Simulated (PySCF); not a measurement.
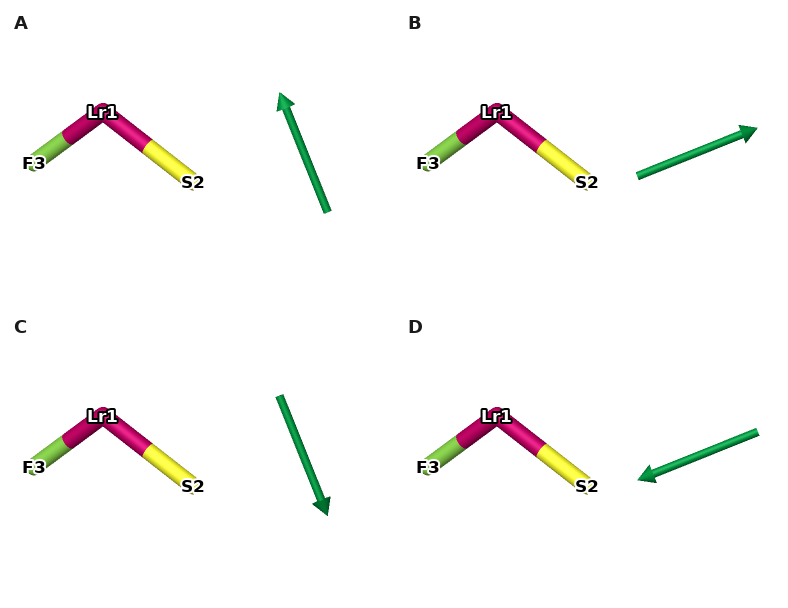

The same molecule four times, each with an arrow. Charge 0, singlet. The geometry was computed by an optimisation with PBE0/RSC97/def2-SVP with core potentials. Level of theory: RKS-based PBE0, Lr Stuttgart RSC 1997 with ECP60, S def2-SVP, F def2-SVP; scalar-relativistic core potentials; density fitting (PySCF 2.14.0).

### Which arrow points along the dipole moment, from the negative to the positive end?

A. The dipole moment is 7.57 D; it points from the side of S2 to the side of Lr1 (the outermost atoms at the two ends).

The search tried a few shapes and spins; others may lie lower.

The PySCF run behind this (3 atoms in its input) took 46 s of wall time on 4 threads (processor not recorded).
